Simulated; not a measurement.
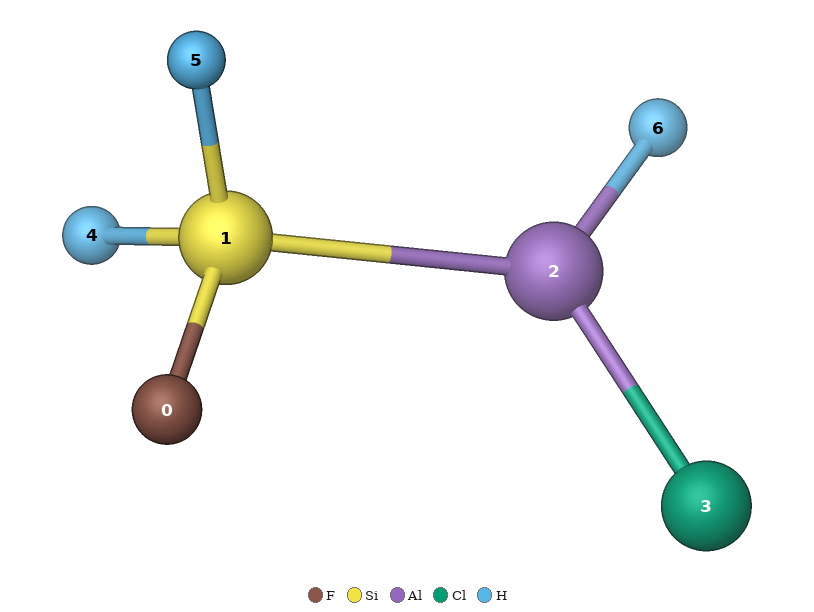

Starting geometry of the run. Atoms are numbered from 0, in the order of the input.

Input file:

```yaml
crystal:
  periodic: [false, false, false]
  atoms:
    - {symbol: F, position_ang: [-1.958868, 0.911850, -0.011427]}
    - {symbol: Si, position_ang: [-0.387909, 0.946872, 0.329326]}
    - {symbol: Al, position_ang: [0.703406, -1.149896, -0.360634]}
    - {symbol: Cl, position_ang: [-0.483081, -2.630822, -1.255296]}
    - {symbol: H, position_ang: [0.196236, 2.129160, -0.365156]}
    - {symbol: H, position_ang: [-0.251103, 1.185829, 1.794082]}
    - {symbol: H, position_ang: [2.242520, -1.461094, -0.176494]}
basis:
  gaussian: {orbitals: "6-31G*"}
hamiltonian: {xc: {name: revPBE}, dispersion: d3bj}
md: {timestep: 0.5 fs, n_steps: 20, ensemble: nve, temperature: 1500, initial_velocities: maxwell_boltzmann, seed: 784}
```

It was started with:

```sh
dft run in.yaml --threads 2 --pin off --events-out ev --progress --plain --max-ram 4352MiB
```

Result (its end):

```
mean field -29757.33458044 eV, -1093.5618755855 hartree, gradient 2.7e-5 eV, S^2 0.000000; 0 other end points of the search recorded, 0 dependent functions left out
the calculation of the forces begins
reference -29757.33463587 eV, -1093.5618776225 hartree; 28, 28 occupied and 50, 50 virtual orbitals, 897 factors
md step    18: t =     9.00 fs  T =   649.7 K  F+E_penalty+E_count = -29757.65391231 eV  E_kin = 0.419888 eV  conserved = -29757.23402403 eV  (27 SCF iters)
these checks for a lower state are left out or cut short: starts, cluster_reference, orbital_swaps, neighbouring_geometries, increment
897 factors; their error is unknown
mean field -29757.35621851 eV, -1093.5626707698 hartree, gradient 2.6e-5 eV, S^2 0.000000; 0 other end points of the search recorded, 0 dependent functions left out
the calculation of the forces begins
reference -29757.35627394 eV, -1093.5626728067 hartree; 28, 28 occupied and 50, 50 virtual orbitals, 897 factors
md step    19: t =     9.50 fs  T =   683.0 K  F+E_penalty+E_count = -29757.67554472 eV  E_kin = 0.441425 eV  conserved = -29757.23411966 eV  (27 SCF iters)
these checks for a lower state are left out or cut short: starts, cluster_reference, orbital_swaps, neighbouring_geometries, increment
897 factors; their error is unknown
mean field -29757.38481618 eV, -1093.5637217146 hartree, gradient 2.6e-5 eV, S^2 0.000000; 0 other end points of the search recorded, 0 dependent functions left out
the calculation of the forces begins
reference -29757.38487161 eV, -1093.5637237516 hartree; 28, 28 occupied and 50, 50 virtual orbitals, 897 factors
897 factors; their error is unknown
mean field -29757.38481618 eV, -1093.5637217146 hartree, gradient 2.6e-5 eV, S^2 0.000000; 1 other end points of the search recorded, 0 dependent functions left out
the calculation of the forces begins
reference -29757.38487161 eV, -1093.5637237516 hartree; 28, 28 occupied and 50, 50 virtual orbitals, 897 factors
md step    20: t =    10.00 fs  T =   727.1 K  F+E_penalty+E_count = -29757.70413864 eV  E_kin = 0.469897 eV  conserved = -29757.23424115 eV  (26 SCF iters)
Total energy: -29757.70419407 eV, -1093.5754586357 hartree
Atom 0 at    -1.931542     0.918628    -0.066835 Å, force    -3.699753     0.190625    -0.959700 eV/Å
Atom 1 at    -0.457468     0.933132     0.362911 Å, force     5.697413     0.525639     1.159415 eV/Å
Atom 2 at     0.784079    -1.122994    -0.397167 Å, force    -0.091757    -0.709953    -0.139802 eV/Å
Atom 3 at    -0.512428    -2.630972    -1.227816 Å, force    -0.169032     0.135800    -0.019700 eV/Å
Atom 4 at     0.412713     2.180136    -0.065016 Å, force    -0.920738    -0.612077    -0.199881 eV/Å
Atom 5 at    -0.167298     1.112745     1.846249 Å, force    -0.605028    -0.258413    -0.037179 eV/Å
Atom 6 at     2.237919    -1.898748    -0.408781 Å, force    -0.211105     0.728379     0.196848 eV/Å
Dipole moment:     0.257597     0.421453     0.215104 e Å
```

The calculation finished and met its thresholds.

Run time: the run behind this (7 atoms in its input) took 14 s of wall time on 2 threads of Intel Xeon 6975P-C. The host was shared, so the time is rough. The program was a development build.
